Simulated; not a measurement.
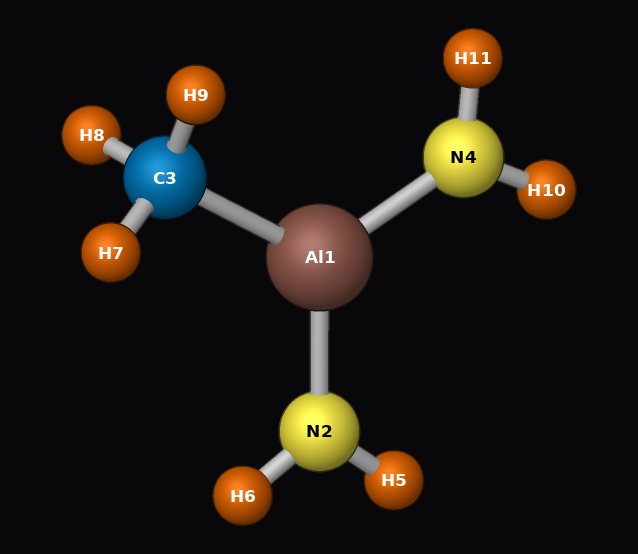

The questions are on Mulliken charges. The computed structure is the end point of a PBE0-D4/def2-TZVP optimisation. Properties computed with RKS PBE0-D4/def2-TZVP.

Give the Mulliken charges atom by atom.

| atom | value (e) |
| --- | --- |
| Al1 | 0.64 |
| N2 | −0.67 |
| C3 | −0.62 |
| N4 | −0.67 |
| H5 | 0.23 |
| H6 | 0.23 |
| H7 | 0.14 |
| H8 | 0.14 |
| H9 | 0.14 |
| H10 | 0.23 |
| H11 | 0.23 |

Mulliken values depend strongly on the basis set and can even reverse the polarity of a bond.

Time and hardware: a run of the PBE0-D4/def2-TZVP relaxation behind this (11 atoms in its input) needed 8.5 s on 4 threads of AMD EPYC 9B14. The host was shared with other jobs. The program was a development build.
